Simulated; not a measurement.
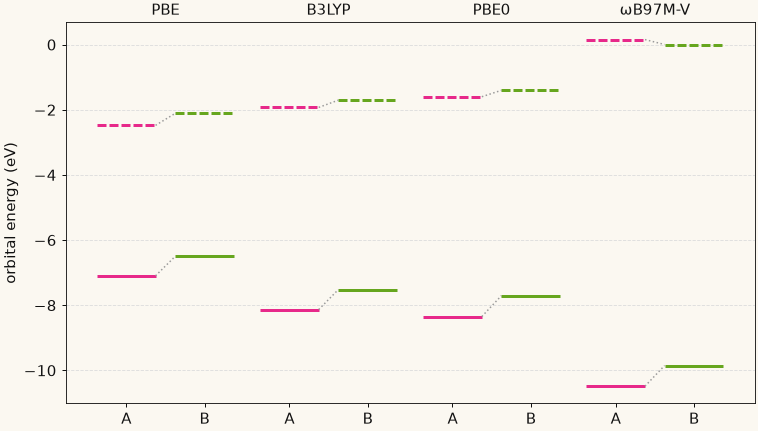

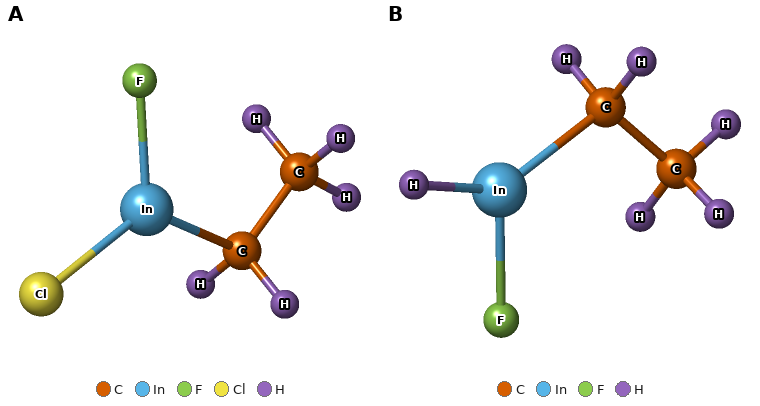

One change: A, C₂H₅ClFIn (SMILES C[CH2][In]([F])[Cl]), becomes B, C₂H₆FIn (SMILES C[CH2][InH][F]). Cl on In is replaced by H. HOMO (solid) and LUMO (dashed) computed in def2-TZVPP at PBE0-D4/def2-TZVP geometries, both minima by their frequencies, gas phase. Empty levels above zero depend strongly on the basis.

What does the change do to HOMO and LUMO?

PBE: the HOMO rises by 0.59 eV, the LUMO rises by 0.37 eV, and the separation goes from 4.62 to 4.39 eV. B3LYP: the HOMO rises by 0.61 eV, the LUMO rises by 0.22 eV, and the separation goes from 6.21 to 5.82 eV. PBE0: the HOMO rises by 0.64 eV, the LUMO rises by 0.20 eV, and the separation goes from 6.75 to 6.30 eV. ωB97M-V: the HOMO rises by 0.63 eV, the LUMO falls by 0.15 eV, and the separation goes from 10.64 to 9.86 eV.

Do the functionals agree on the effect?

Not on every direction; the HOMO shift lies between 0.59 and 0.64 eV and the LUMO shift between −0.15 and 0.37 eV, while the separations themselves differ by up to 6.0 eV between functionals.

Known limits of this run: core potentials past krypton; spin-orbit coupling is left out, and with In it can shift these values; one conformer of each flexible molecule.
